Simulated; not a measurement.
# Calculations on SiNH6Cl

## 1. Relaxation

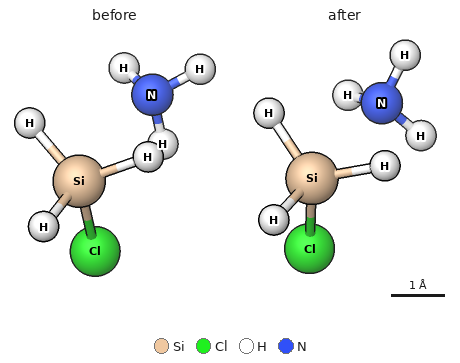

The structure of SiNH₆Cl before (left) and after (right) a relaxation, at one scale.

Style: ball-and-stick. Shown from a free direction.

The run was meant to prepare an end point of a later path (reaction) calculation, from a guessed geometry; whether the relaxed structure still is that end point isn't judged here.

All numbers below come from an electronic-structure code, RKS PBE/def2-SVP. (no spin polarisation; force threshold 0.03 eV/Å; at most 50 steps)

Question: Summarise the run.

Answer: After 16 accepted moves (21 points after the start) the energy has fallen by 0.63 kcal/mol. The largest force component goes from 0.42 to 0.0031 eV/Å. The line search rejected the trial steps at points 1, 7, 9, 12, 16 of the run, counted from 0. The forces were under the threshold at step 6 (counted from 0), but the run went on from there. An H atom moves most after the best rigid fit: 0.58 Å. By element the largest moves are H 0.58 Å, Cl 0.32 Å, N 0.17 Å, Si 0.12 Å. Among the contacts that change: N–Si 3.018 → 2.765 Å, Cl–Si 2.121 → 2.103 Å, H–N 1.043 → 1.029 Å, H–Si 1.506 → 1.512 Å. Bond angles that change, for instance: H–Si–H 108.2° → 106.0°, Cl–Si–H 111.1° → 113.1°. Cost: 23 s on 1 thread of Intel(R) Xeon(R) 6975P-C (Granite Rapids), on a shared host, peak memory 0.13 GiB.

Limits of the set-up: the start holds two separate molecules, 2.6 Å apart at their closest, whose relative position is a soft coordinate and is computed without a dispersion correction.

## 2. Relaxation

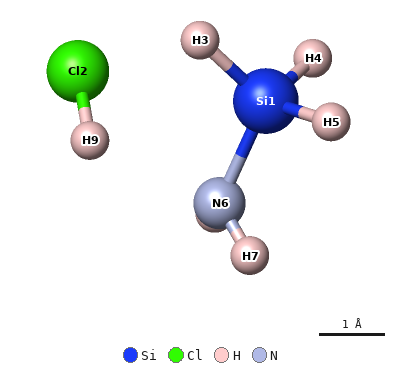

This is the input geometry for a relaxation of SiNH6Cl. A ball-and-stick model, seen at a tilt.

The run was meant to prepare an end point of a later path (reaction) calculation, from a guessed geometry; whether the relaxed structure still is that end point isn't judged here.

Theory: RKS PBE/def2-SVP.

Input file:
```yaml
crystal:
  periodic: [false, false, false]
  atoms:
    - { symbol: Si, position_ang: [-0.49715, -0.050734, -0.319933] }
    - { symbol: Cl, position_ang: [0.145089, 0.713728, 2.872239] }
    - { symbol: H, position_ang: [0.727619, -0.593103, 0.353813] }
    - { symbol: H, position_ang: [-0.265037, 1.388635, -0.712979] }
    - { symbol: H, position_ang: [-0.755679, -0.848903, -1.578419] }
    - { symbol: "N", position_ang: [-1.97756, -0.250388, 0.687942] }
    - { symbol: H, position_ang: [-2.748362, -0.727405, 0.205049] }
    - { symbol: H, position_ang: [-2.344352, 0.618903, 1.098297] }
    - { symbol: H, position_ang: [-0.735067, -0.250733, 2.56899] }
basis:
  gaussian: { orbitals: def2-SVP }
hamiltonian:
  xc: pbe
relax:
  f_tol: 0.03
  max_steps: 50
output:
  orbitals: {}
```

Command:
```bash
dft run input.yaml --threads 1 --pin off --max-ram 2048MiB --backend cpu --events-out ev --progress --plain --runs-dir out
```

> Predict the outcome.

The atom that moves furthest after the best rigid fit is H7 (1.02 Å). By element the largest moves are H 1.02 Å, Cl 0.50 Å, N 0.26 Å, Si 0.14 Å. Some distances before and after: Cl2–H9 1.340 → 1.358 Å, Si1–N6 1.802 → 1.785 Å, Si1–H4 1.510 → 1.499 Å. Bond angles that change, for instance: H5–Si1–N6 105.5° → 113.5°, H3–Si1–N6 112.3° → 106.7°, H3–Si1–H4 109.6° → 112.0°. Among other motions, groups turn about Si1–N6 by about 70°. The energy falls by 0.321 eV in 13 geometry steps. The largest force component goes from 0.58 to 0.017 eV/Å.

The structure at the end:

```xyz
9

Si   -0.4962   -0.0765   -0.4534
Cl   -0.1341    0.6348    3.2788
H     0.5677   -1.0477   -0.0392
H     0.0110    1.3339   -0.4776
H    -0.9899   -0.4452   -1.8307
N    -1.7653   -0.1432    0.7994
H    -2.1697   -1.0719    0.9726
H    -2.5366    0.5261    0.6855
H    -0.9374    0.2896    2.2396
```

After the run, drawn alike:

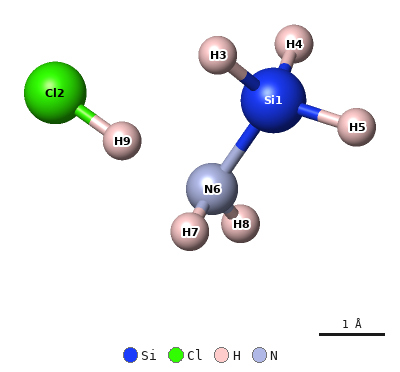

Limits of the set-up: the start holds two separate molecules, 2.3 Å apart at their closest, whose relative position is a soft coordinate and is computed without a dispersion correction.

## 3. Path

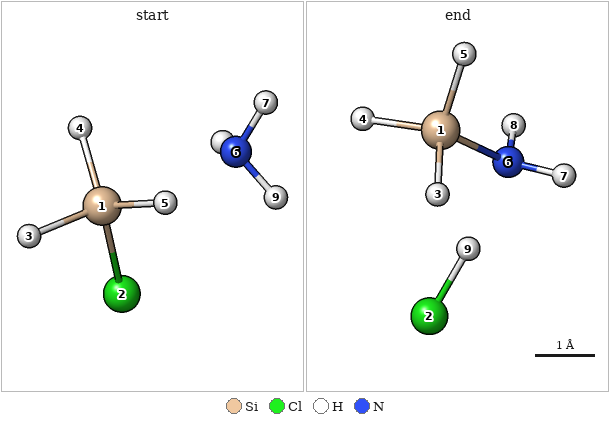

The two relaxed end points of a path for SiNH$_{6}$Cl, made up at the start of SiH$_{3}$Cl and NH3. The picture is a ball-and-stick view, seen from a free direction.

These are results of RKS PBE/def2-SVP, not measurements.

Set-up: 7 movable images; climbing image; force threshold 0.03 eV/Å; iteration limit 60.

Start:
```xyz
9

Si    0.2697    0.0225    0.0075
Cl    0.5759    0.2250    2.0786
H     1.6846    0.0568   -0.5254
H    -0.4305    1.1979   -0.6019
H    -0.2850   -1.3144   -0.3777
N    -2.3113   -0.0436    0.9966
H    -3.1209   -0.2276    0.3879
H    -2.5043    0.8459    1.4769
H    -2.3287   -0.7626    1.7325
```

End:
```xyz
9

Si   -0.4446   -0.0148   -0.4324
Cl   -0.2831    0.5153    3.3437
H     0.6211   -0.9820   -0.0138
H     0.0284    1.4058   -0.3617
H    -0.8612   -0.3243   -1.8492
N    -1.7716   -0.1725    0.7504
H    -2.1611   -1.1174    0.8572
H    -2.5525    0.4846    0.6311
H    -1.0259    0.2053    2.2498
```

### What barrier does the band find between them, and by what path?

Forward barrier 0.60 eV, backward barrier 0.31 eV, with image 6 at the top; the reaction energy is +0.29 eV. Breaking: N6–H9 (1.03 → 1.11 at the top → 1.72 Å), Si1–Cl2 (2.10 → 2.70 at the top → 3.82 Å). Forming: Cl2–H9 (3.09 → 1.86 at the top → 1.36 Å), Si1–N6 (2.76 → 1.92 at the top → 1.78 Å). The band converged in 30 iterations. The largest component of the band force went from 6.8 to 0.023 eV/Å. The climbing image converged on the top of the path. Its vibrational analysis gives one imaginary mode (141i cm⁻¹), as a transition state must have.

Energies of the converged images:

| image | path (Å) | E (eV) |
| --- | --- | --- |
| 0 | 0.00 | 0.000 |
| 1 | 0.89 | 0.008 |
| 2 | 1.78 | 0.009 |
| 3 | 2.67 | 0.004 |
| 4 | 3.56 | 0.231 |
| 5 | 4.45 | 0.524 |
| 6 | 5.35 | 0.603 |
| 7 | 6.06 | 0.383 |
| 8 | 6.76 | 0.289 |

The geometry at the top of the path:

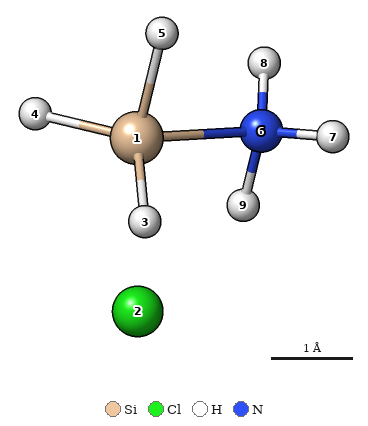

Limits of the set-up: the start holds two separate molecules, 2.8 Å apart at their closest, whose relative position is a soft coordinate and is computed without a dispersion correction.

The run took 3.3 min on 1 thread of Intel(R) Xeon(R) 6975P-C (Granite Rapids), on a shared host, peak memory 0.12 GiB.
